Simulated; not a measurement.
**Atomic calculation for Hg²⁺**

- system: the Hg²⁺ ion in the configuration [Kr] 4d10 4f14 5s2 5p5.5 5d10 6s0.5.
- method: scalar-relativistic Kohn-Sham, PBEsol, spin-unpolarised, spherical densities, finite nucleus (the in-house radial solver)

Input:
```
Z 80
configuration [Kr] 4d10 4f14 5s2 5p5.5 5d10 6s0.5 6p0 7s0 5f0 6d0
relativity scalar-relativistic
functional pbe_sol,pbe_sol
spin unpolarised
nucleus finite rms 5.4648 fm
c 137.035999084
```

Energies in input and log are in hartree, lengths in bohr (the nuclear radius in fm).

Output:
```
1s      1   2.0000       -3054.96733860
2s      1   2.0000        -542.18143504
2p      1   6.0000        -467.88842231
3s      1   2.0000        -129.29078569
3p      1   6.0000        -107.81416509
3d      1  10.0000         -85.15783941
4s      1   2.0000         -29.06037419
4p      1   6.0000         -22.01494271
4d      1  10.0000         -13.64145548
4f      1  14.0000          -4.35549930
5s      1   2.0000          -5.15417151
5p      1   5.5000          -3.24899877
5d      1  10.0000          -1.12889887
6s      1   0.5000          -0.88953229
6p      1   0.0000          -0.56238173
7s      1   0.0000          -0.30545043
5f      1   0.0000          -0.15073028
6d      1   0.0000          -0.26337582
Etot -19610.361183309466
Ekin 21998.216081218707
Encl -48784.14330546787
Eh 7539.761455236741
Exc -364.19541429704236
err 1.0406935270339268e-09
it 15
```

Orbitals:

| orbital | occupation | energy (eV) | ⟨r⟩ (bohr) | outer maximum (bohr) |
| --- | --- | --- | --- | --- |
| 1s | 2 | −83129.9 | 0.01660 | 0.0102 |
| 2s | 2 | −14753.5 | 0.06995 | 0.0592 |
| 2p | 6 | −12731.9 | 0.06329 | 0.0491 |
| 3s | 2 | −3518.2 | 0.1807 | 0.167 |
| 3p | 6 | −2933.8 | 0.1822 | 0.166 |
| 3d | 10 | −2317.3 | 0.1650 | 0.135 |
| 4s | 2 | −790.773 | 0.3994 | 0.376 |
| 4p | 6 | −599.057 | 0.4256 | 0.396 |
| 4d | 10 | −371.203 | 0.4490 | 0.403 |
| 5s | 2 | −140.252 | 0.8996 | 0.827 |
| 4f | 14 | −118.519 | 0.4821 | 0.366 |
| 5p | 5.5 | −88.410 | 1.034 | 0.926 |
| 5d | 10 | −30.719 | 1.415 | 1.15 |
| 6s | 0.5 | −24.205 | 2.331 | 2.05 |
| 6p | 0 | −15.303 | 2.980 | 2.58 |

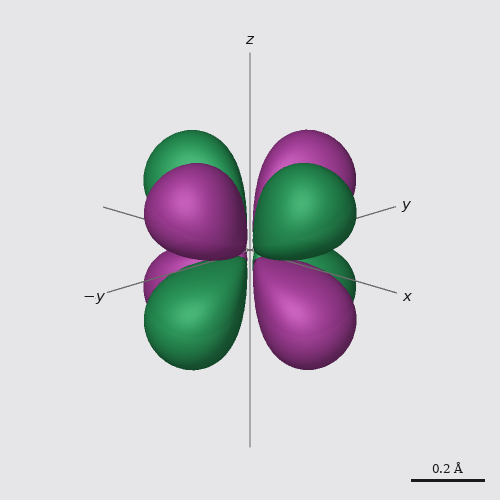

Figure 1. One occupied orbital is shown. The surface of constant |ψ| that holds about 80 % of the electron is drawn, green where ψ is positive and pink where it is negative. The radial function comes from the spherical calculation and is multiplied by a real spherical harmonic; the overall sign is chosen so that the largest lobe of P(r) is positive; at the scalar-relativistic level it is the large component. It is 4f(z(x²−y²)). It has the plane xy and two diagonal planes as nodes and no radial node. The maximum of P² lies at 0.366 bohr, ⟨r⟩ = 0.482 bohr, 90 % of the charge lies within 0.771 bohr, and the eigenvalue is −118.5 eV, with 14 electrons in the shell.

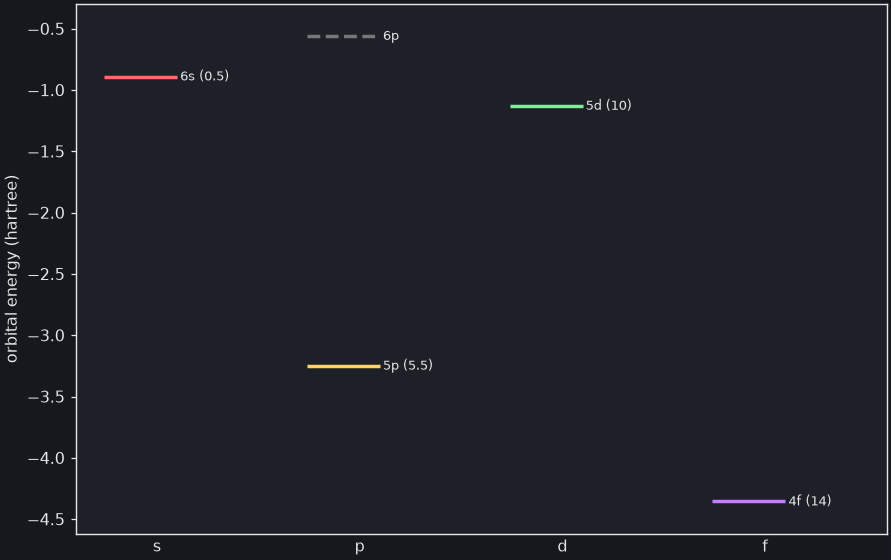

Figure 2. The outer levels are drawn (occupations in brackets, empty levels dashed). The highest occupied level is 6s at −0.890 hartree. From the top down the occupied levels run 6s (−0.890 hartree), 5d (−1.13 hartree), 5p (−3.25 hartree), 4f (−4.36 hartree). The lowest empty level drawn is 6p at −0.562 hartree. The open 5p shell lies under a filled one.

Summary:

- outcome: converged
- total energy: −19610.3612 hartree
- kinetic energy: 21998.2161 hartree
- electron–nucleus energy: −48784.1433 hartree
- Hartree energy: 7539.7615 hartree
- exchange–correlation energy: −364.195414 hartree
- radius at density 0.001 e/bohr³: 3.55 bohr
- SCF iterations: 15
- hardware: 1 CPU thread, shared host

Time and hardware: the run behind this took 0.16 s (wall time) on one thread (processor not recorded).
